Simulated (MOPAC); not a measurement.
# MNDO run of C4H7F (SMILES FC1CCC1)

What is the vertical ionisation energy of C4H7F at MNDO? 

Program for the calculation: MOPAC 23.2.5.

7 further runs of the same task are left out: 7 set aside as unsound or not needed.

## Step 1: Starting point

C4H7F has 12 atoms, charge 0, and is taken as a singlet. As SMILES, `FC1CCC1`. Geometry: optimised at MNDO.

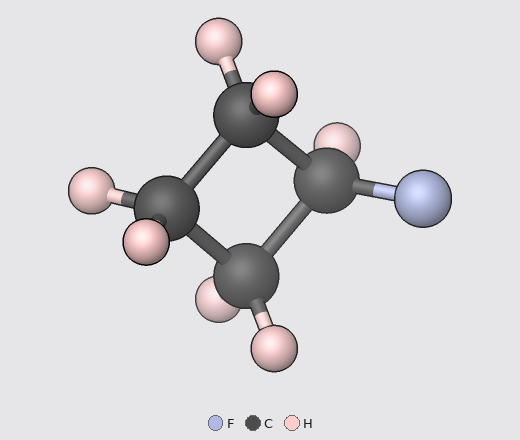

Viewed from a chosen angle; fluorine light blue, carbon dark grey, hydrogen pink.

## Step 2: The harmonic vibrations at MNDO

File mol.mop:

```
MNDO FORCE THERMO(298,398,100) THREADS=1 AUX(PRECISION=6)
C4H7F charge 0
FC1CCC1
F     -1.474267 +1    -1.078189 +1    -1.239024 +1
C     -1.007458 +1    -0.448275 +1    -0.145029 +1
C      0.367441 +1    -0.954735 +1     0.425885 +1
C      0.964900 +1     0.460497 +1     0.244004 +1
C     -0.361271 +1     0.967567 +1    -0.369953 +1
H     -1.810160 +1    -0.429715 +1     0.634468 +1
H      0.306267 +1    -1.303771 +1     1.471742 +1
H      0.865086 +1    -1.743667 +1    -0.164498 +1
H      1.255308 +1     0.960495 +1     1.185755 +1
H      1.832305 +1     0.506743 +1    -0.438797 +1
H     -0.286033 +1     1.293618 +1    -1.421952 +1
H     -0.860135 +1     1.772447 +1     0.198164 +1
```

On the command line:

```console
$ mopac mol.mop
```

mol.out:

```text
MOPAC v23.2.5
MNDO CALCULATION RESULTS

 *  MNDO       - The MNDO Hamiltonian to be used
 *  FORCE      - FORCE CALCULATION SPECIFIED
 *  THREADS=1  - MULTI-THREADING NOT USED
 *  AUX        - OUTPUT AUXILIARY INFORMATION
 *  THERMO     - THERMODYNAMIC QUANTITIES TO BE CALCULATED
MNDO FORCE THERMO(298,398,100) THREADS=1 AUX(PRECISION=6)
 C4H7F charge 0
 FC1CCC1
   ATOM   CHEMICAL          X               Y               Z
  NUMBER   SYMBOL      (ANGSTROMS)     (ANGSTROMS)     (ANGSTROMS)

     1       F         -1.47426700  *  -1.07818900  *  -1.23902400  *
     2       C         -1.00745800  *  -0.44827500  *  -0.14502900  *
     3       C          0.36744100  *  -0.95473500  *   0.42588500  *
[... 8 lines of this table left out ...]
    12       H         -0.86013500  *   1.77244700  *   0.19816400  *

          CARTESIAN COORDINATES

    NO.       ATOM           X           Y           Z

     1         F         -1.4743     -1.0782     -1.2390
     2         C         -1.0075     -0.4483     -0.1450
     3         C          0.3674     -0.9547      0.4259
[... 8 lines of this table left out ...]
    12         H         -0.8601      1.7724      0.1982

           Empirical Formula: C4 H7 F  =    12 atoms

      MOLECULAR POINT GROUP   :   Cs

      RHF CALCULATION, NO. OF DOUBLY OCCUPIED LEVELS = 15

          HEAT OF FORMATION =     -56.952200 KCALS/MOLE

          CARTESIAN COORDINATE DERIVATIVES

   NUMBER  ATOM         X            Y            Z

     1       F     -0.080387    -0.003785    -0.005508
     2       C      0.088389     0.006872     0.007191
     3       C      0.010386     0.015701    -0.008176
[... 8 lines of this table left out ...]
    12       H     -0.007413    -0.026408    -0.015761

 DIPOLE           X         Y         Z       TOTAL
 POINT-CHG.     1.709     0.157     0.199     1.728
 HYBRID         0.185    -0.026    -0.033     0.190
 SUM            1.894     0.131     0.166     1.906

          GRADIENT NORM =   0.14478

          MOLECULAR WEIGHT =   74.10

          ROTATIONAL CONSTANTS IN CM(-1)

          A =    0.31673233   B =    0.14486784   C =    0.11524057

           PRINCIPAL MOMENTS OF INERTIA IN UNITS OF 10**(-40)*GRAM-CM**2

          A =       88.3798   B =      193.2296   C =      242.9071

          ORIENTATION OF MOLECULE IN FORCE CALCULATION

    NO.       ATOM         X         Y         Z

     1          F      -1.5537   -0.4027   -0.5083
     2          C      -0.2077   -0.4027   -0.5083
     3          C       0.4961    1.0035   -0.5083
[... 8 lines of this table left out ...]
    12          H       1.1616   -1.6046    0.8150

    FIRST DERIVATIVES WILL BE USED IN THE CALCULATION OF SECOND DERIVATIVES

          ESTIMATED TIME TO COMPLETE CALCULATION =        0.00 SECONDS

    FOR POINT-GROUP Cs   THERE ARE   2 UNIQUE SYMMETRY FUNCTIONS.

 STEP:   1 TIME =     0.01 SECS, INTEGRAL =      0.01 TIME LEFT: 172799.99
 STEP:   2 TIME =     0.00 SECS, INTEGRAL =      0.01 TIME LEFT: 172799.99
 STEP:   3 TIME =     0.01 SECS, INTEGRAL =      0.02 TIME LEFT: 172799.98
 STEP:   4 TIME =     0.00 SECS, INTEGRAL =      0.02 TIME LEFT: 172799.98
 STEP:   5 TIME =     0.01 SECS, INTEGRAL =      0.02 TIME LEFT: 172799.98
 STEP:   6 TIME =     0.00 SECS, INTEGRAL =      0.02 TIME LEFT: 172799.98
 STEP:   7 TIME =     0.00 SECS, INTEGRAL =      0.02 TIME LEFT: 172799.98
 STEP:   8 TIME =     0.01 SECS, INTEGRAL =      0.03 TIME LEFT: 172799.97
 STEP:   9 TIME =     0.00 SECS, INTEGRAL =      0.03 TIME LEFT: 172799.97
 STEP:  10 TIME =     0.01 SECS, INTEGRAL =      0.04 TIME LEFT: 172799.96
 STEP:  11 TIME =     0.00 SECS, INTEGRAL =      0.04 TIME LEFT: 172799.96
 STEP:  12 TIME =     0.01 SECS, INTEGRAL =      0.05 TIME LEFT: 172799.95
 STEP:  13                       INTEGRAL =      0.05 TIME LEFT: 172799.95
 STEP:  14                       INTEGRAL =      0.05 TIME LEFT: 172799.95
 STEP:  15                       INTEGRAL =      0.05 TIME LEFT: 172799.95
 STEP:  16 TIME =     0.00 SECS, INTEGRAL =      0.05 TIME LEFT: 172799.95
 STEP:  17 TIME =     0.01 SECS, INTEGRAL =      0.05 TIME LEFT: 172799.95
 STEP:  18 TIME =     0.00 SECS, INTEGRAL =      0.05 TIME LEFT: 172799.95
 STEP:  19 TIME =     0.00 SECS, INTEGRAL =      0.05 TIME LEFT: 172799.95
 STEP:  20 TIME =     0.01 SECS, INTEGRAL =      0.06 TIME LEFT: 172799.94
 STEP:  21 TIME =     0.00 SECS, INTEGRAL =      0.06 TIME LEFT: 172799.94
 STEP:  22 TIME =     0.01 SECS, INTEGRAL =      0.07 TIME LEFT: 172799.93
 STEP:  23 TIME =     0.00 SECS, INTEGRAL =      0.07 TIME LEFT: 172799.93
 STEP:  24 TIME =     0.00 SECS, INTEGRAL =      0.07 TIME LEFT: 172799.93
 STEP:  25 TIME =     0.01 SECS, INTEGRAL =      0.08 TIME LEFT: 172799.92
 STEP:  26 TIME =     0.00 SECS, INTEGRAL =      0.08 TIME LEFT: 172799.92
 STEP:  27 TIME =     0.01 SECS, INTEGRAL =      0.09 TIME LEFT: 172799.91
 STEP:  28 TIME =     0.00 SECS, INTEGRAL =      0.09 TIME LEFT: 172799.91
 STEP:  29 TIME =     0.01 SECS, INTEGRAL =      0.09 TIME LEFT: 172799.91
 STEP:  30 TIME =     0.00 SECS, INTEGRAL =      0.09 TIME LEFT: 172799.91
 STEP:  31                       INTEGRAL =      0.09 TIME LEFT: 172799.91
 STEP:  32                       INTEGRAL =      0.09 TIME LEFT: 172799.91
 STEP:  33                       INTEGRAL =      0.09 TIME LEFT: 172799.91
 STEP:  34                       INTEGRAL =      0.09 TIME LEFT: 172799.91
 STEP:  35                       INTEGRAL =      0.09 TIME LEFT: 172799.91
 STEP:  36                       INTEGRAL =      0.09 TIME LEFT: 172799.91

(To convert to Hartree/Bohr^2, multiply by (10^(-21) x N x a0^2)/(4.184 x 627.51) =  0.0642)

           FORCE MATRIX IN MILLIDYNES/ANGSTROM

[... 18 lines left out ...]
          HEAT OF FORMATION =     -56.952200 KCALS/MOLE
[... 45 lines left out ...]
           MASS-WEIGHTED COORDINATE ANALYSIS (NORMAL COORDINATES)
[... 45 lines left out ...]
 TRANSITION DIPOLE   0.1322         C  3 -- C  4         +15.5% (393.2%)      0.0%
[... 7 lines left out ...]
 TRANSITION DIPOLE   0.3985         C  2 -- C  3         +10.2% (107.6%)      2.6%
[... 7 lines left out ...]
 TRANSITION DIPOLE   0.3384         C  2 -- C  5         +14.4% (124.9%)      0.4%
[... 7 lines left out ...]
 TRANSITION DIPOLE   0.2622         C  3 -- C  5         +10.9% (105.3%)    100.0%
[... 7 lines left out ...]
 TRANSITION DIPOLE   0.1191         C  4 -- H 10         +23.7% ( 80.9%)      7.0%
[... 7 lines left out ...]
 TRANSITION DIPOLE   0.0477         C  5 -- H 11         +14.8% ( 63.4%)      5.7%
[... 7 lines left out ...]
 TRANSITION DIPOLE   0.1679         C  5 -- H 12         +11.2% ( 57.0%)     49.3%
[... 7 lines left out ...]
 TRANSITION DIPOLE   0.0452         C  5 -- H 12         +14.2% ( 48.7%)     11.5%
[... 7 lines left out ...]
 TRANSITION DIPOLE   0.0219         C  2 -- C  3         +11.4% ( 48.5%)     77.9%
[... 7 lines left out ...]
 TRANSITION DIPOLE   0.2432         C  3 -- H  8         +11.7% ( 53.9%)      2.6%
[... 7 lines left out ...]
 TRANSITION DIPOLE   0.1835         C  4 -- C  5         +14.4% ( 64.2%)     93.4%
[... 7 lines left out ...]
 TRANSITION DIPOLE   0.0039         C  3 -- C  5         +11.1% ( 46.3%)      0.0%
[... 7 lines left out ...]
 TRANSITION DIPOLE   0.0919         C  3 -- C  4         +14.1% ( 59.2%)      3.3%
[... 7 lines left out ...]
 TRANSITION DIPOLE   0.1960         C  2 -- C  3         +10.5% ( 45.0%)     74.7%
[... 7 lines left out ...]
 TRANSITION DIPOLE   0.1875         C  3 -- C  4         +11.1% ( 61.3%)     80.9%
[... 7 lines left out ...]
 TRANSITION DIPOLE   0.3039         C  3 -- H  8          +9.1% ( 42.2%)      1.1%
[... 7 lines left out ...]
 TRANSITION DIPOLE   0.2261         C  5 -- H 12         +11.8% ( 48.4%)      0.3%
[... 8 lines left out ...]
 TRANSITION DIPOLE   0.1623         C  4 -- H  9         +22.5% ( 62.3%)      0.0%
[... 7 lines left out ...]
 TRANSITION DIPOLE   0.2146         F  1 -- C  2          +9.9% ( 32.5%)     49.3%
[... 5 lines left out ...]
 VIBRATION         20   11A'          ATOM PAIR      ENERGY CONTRIBUTION    RADIAL
 FREQUENCY          1469.49         C  4 -- H  9         +21.7% ( 47.1%)      3.1%
 TRANSITION DIPOLE   0.0834         C  4 -- H 10         +21.6% ( 47.0%)      3.1%
 TRAVEL (Ang.)       0.4488         C  5 -- H 11          +8.4% ( 29.3%)      2.8%
 REDUCED MASS        0.2279         C  3 -- H  8          +8.4% ( 29.3%)      2.8%
 EFFECTIVE MASS      2.0369
 FORCE CONSTANT      0.2899

 VIBRATION         21   10A"          ATOM PAIR      ENERGY CONTRIBUTION    RADIAL
 FREQUENCY          1471.42         C  5 -- H 11         +18.6% ( 44.1%)      3.1%
 TRANSITION DIPOLE   0.0934         C  3 -- H  8         +18.6% ( 44.1%)      3.1%
 TRAVEL (Ang.)       0.4106         C  3 -- H  7         +18.4% ( 43.8%)      3.3%
 REDUCED MASS        0.2719         C  5 -- H 12         +18.4% ( 43.8%)      3.3%
 EFFECTIVE MASS      2.1701
 FORCE CONSTANT      0.3468

 VIBRATION         22   12A'          ATOM PAIR      ENERGY CONTRIBUTION    RADIAL
 FREQUENCY          1493.38         C  4 -- H 10         +13.1% ( 42.1%)      4.6%
 TRANSITION DIPOLE   0.1392         C  4 -- H  9         +12.9% ( 41.7%)      5.0%
 TRAVEL (Ang.)       0.3941         C  3 -- C  4          +9.1% ( 35.1%)     95.3%
 REDUCED MASS        0.2907         C  4 -- C  5          +9.1% ( 35.1%)     95.3%
 EFFECTIVE MASS      3.4550
 FORCE CONSTANT      0.3819

 VIBRATION         23   13A'          ATOM PAIR      ENERGY CONTRIBUTION    RADIAL
 FREQUENCY          1649.35         F  1 -- C  2         +29.0% ( 93.9%)     98.5%
 TRANSITION DIPOLE   2.0345         C  2 -- H  6         +17.9% ( 73.8%)      1.0%
 TRAVEL (Ang.)       0.0782         C  2 -- C  5         +17.0% ( 71.8%)     36.5%
 REDUCED MASS        6.6790         C  2 -- C  3         +17.0% ( 71.8%)     36.5%
 EFFECTIVE MASS     12.9260         C  2 -- C  4         +16.6% ( 71.0%)     66.0%
 FORCE CONSTANT     10.7051

 VIBRATION         24   14A'          ATOM PAIR      ENERGY CONTRIBUTION    RADIAL
 FREQUENCY          3231.27         C  2 -- H  6         +94.7% ( 99.0%)    100.0%
 TRANSITION DIPOLE   0.1910         C  2 -- C  3          +0.8% (  9.2%)     11.5%
 TRAVEL (Ang.)       0.1526         C  2 -- C  5          +0.8% (  9.2%)     11.5%
 REDUCED MASS        0.8961         C  2 -- C  4          +0.8% (  9.0%)     28.4%
 EFFECTIVE MASS      1.3717
 FORCE CONSTANT      5.5125

 VIBRATION         25   15A'          ATOM PAIR      ENERGY CONTRIBUTION    RADIAL
 FREQUENCY          3277.18         C  4 -- H  9         +33.7% ( 60.4%)     97.4%
 TRANSITION DIPOLE   0.0366         C  4 -- H 10         +31.7% ( 58.6%)     97.1%
 TRAVEL (Ang.)       0.2821         C  5 -- H 12          +8.0% ( 29.5%)     97.5%
 REDUCED MASS        0.2585         C  3 -- H  7          +8.0% ( 29.5%)     97.5%
 EFFECTIVE MASS      1.5042
 FORCE CONSTANT      1.6359

 VIBRATION         26   11A"          ATOM PAIR      ENERGY CONTRIBUTION    RADIAL
 FREQUENCY          3291.43         C  3 -- H  7         +25.6% ( 52.5%)     97.5%
 TRANSITION DIPOLE   0.0627         C  5 -- H 12         +25.6% ( 52.5%)     97.5%
 TRAVEL (Ang.)       0.2822         C  5 -- H 11         +22.8% ( 49.6%)     97.0%
 REDUCED MASS        0.2573         C  3 -- H  8         +22.8% ( 49.6%)     97.0%
 EFFECTIVE MASS      1.5112
 FORCE CONSTANT      1.6421

 VIBRATION         27   16A'          ATOM PAIR      ENERGY CONTRIBUTION    RADIAL
 FREQUENCY          3302.35         C  3 -- H  7         +17.3% ( 43.0%)     97.6%
 TRANSITION DIPOLE   0.2825         C  5 -- H 12         +17.3% ( 43.0%)     97.6%
 TRAVEL (Ang.)       0.3472         C  4 -- H  9         +16.2% ( 41.5%)     97.5%
 REDUCED MASS        0.1694         C  4 -- H 10         +15.2% ( 40.2%)     97.1%
 EFFECTIVE MASS      1.5206         C  3 -- H  8         +15.0% ( 40.1%)     96.9%
 FORCE CONSTANT      1.0885         C  5 -- H 11         +15.0% ( 40.1%)     96.9%

 VIBRATION         28   17A'          ATOM PAIR      ENERGY CONTRIBUTION    RADIAL
 FREQUENCY          3343.53         C  4 -- H 10         +48.2% ( 69.0%)     96.9%
 TRANSITION DIPOLE   0.1300         C  4 -- H  9         +44.9% ( 66.6%)     96.4%
 TRAVEL (Ang.)       0.2148         C  3 -- H  8          +1.3% ( 11.5%)     97.2%
 REDUCED MASS        0.4372         C  5 -- H 11          +1.3% ( 11.5%)     97.2%
 EFFECTIVE MASS      1.2754
 FORCE CONSTANT      2.8796

 VIBRATION         29   12A"          ATOM PAIR      ENERGY CONTRIBUTION    RADIAL
 FREQUENCY          3347.32         C  5 -- H 11         +26.1% ( 50.7%)     97.1%
 TRANSITION DIPOLE   0.1153         C  3 -- H  8         +26.1% ( 50.7%)     97.1%
 TRAVEL (Ang.)       0.2881         C  5 -- H 12         +23.0% ( 47.7%)     96.3%
 REDUCED MASS        0.2427         C  3 -- H  7         +23.0% ( 47.7%)     96.3%
 EFFECTIVE MASS      1.2596
 FORCE CONSTANT      1.6020

 VIBRATION         30   18A'          ATOM PAIR      ENERGY CONTRIBUTION    RADIAL
 FREQUENCY          3348.77         C  3 -- H  8         +24.8% ( 49.4%)     97.0%
 TRANSITION DIPOLE   0.0558         C  5 -- H 11         +24.8% ( 49.4%)     96.9%
 TRAVEL (Ang.)       0.3024         C  3 -- H  7         +21.8% ( 46.4%)     96.0%
 REDUCED MASS        0.2202         C  5 -- H 12         +21.8% ( 46.4%)     96.0%
 EFFECTIVE MASS      1.2824
 FORCE CONSTANT      1.4546

      SYMMETRY NUMBER FOR POINT-GROUP Cs  =  1

          SYSTEM IS A GROUND STATE

 FC1CCC1
 C4H7F charge 0

          MOLECULE IS NOT LINEAR

          THERE ARE 30 GENUINE VIBRATIONS IN THIS SYSTEM
          THIS THERMODYNAMICS CALCULATION IS LIMITED TO
          MOLECULES WHICH HAVE NO INTERNAL ROTATIONS

                    CALCULATED THERMODYNAMIC PROPERTIES
                                          *
   TEMP. (K)   PARTITION FUNCTION   H.O.F.    ENTHALPY  HEAT CAPACITY ENTROPY
                                   KCAL/MOL   CAL/MOLE    CAL/K/MOL  CAL/K/MOL

 298.00  VIB.     0.2552D+01                  1017.8310     9.6737     5.2775
         ROT.     0.7266D+05                   888.2803     2.9808    25.2246
         INT.     0.1854D+06                  1906.1113    12.6545    30.5021
[... 13 lines of this table left out ...]
         TOT.                      -54.877    5461.9114    23.9058    75.2854

   *: NOTE: HEATS OF FORMATION ARE RELATIVE TO THE
            ELEMENTS IN THEIR STANDARD STATE AT 298K
              (=  Standard Enthalpy of Formation).

            Hvib:  Zero-point energy is not included.
                   frequencies of less than zero cm-1 are not included.
            Hrot = (3/2)RT
            Htra = (3/2)RT + pV = (5/2)RT

            Heat capacity is Cp, not Cv

           FORCE CONSTANT IN CARTESIAN COORDINATES (Millidynes/A)

    ATOM   CHEMICAL       X               Y               Z
   NUMBER   SYMBOL  FORCE CONSTANT  FORCE CONSTANT  FORCE CONSTANT

      1       F       11.481745        0.949941        0.981813
      2       C       13.717399        7.845802        8.544386
      3       C        8.391600        9.375774        9.042916
[... 8 lines of this table left out ...]
     12       H        2.686605        4.170543        0.779434

 *                    *
 * JOB ENDED NORMALLY *
 *                    *

 TOTAL JOB TIME:             0.11 SECONDS

 == MOPAC DONE ==
```

Wall time 0.12 s (1 thread of Arm Neoverse V1, shared host).

(Continued in part 2 of 2.)
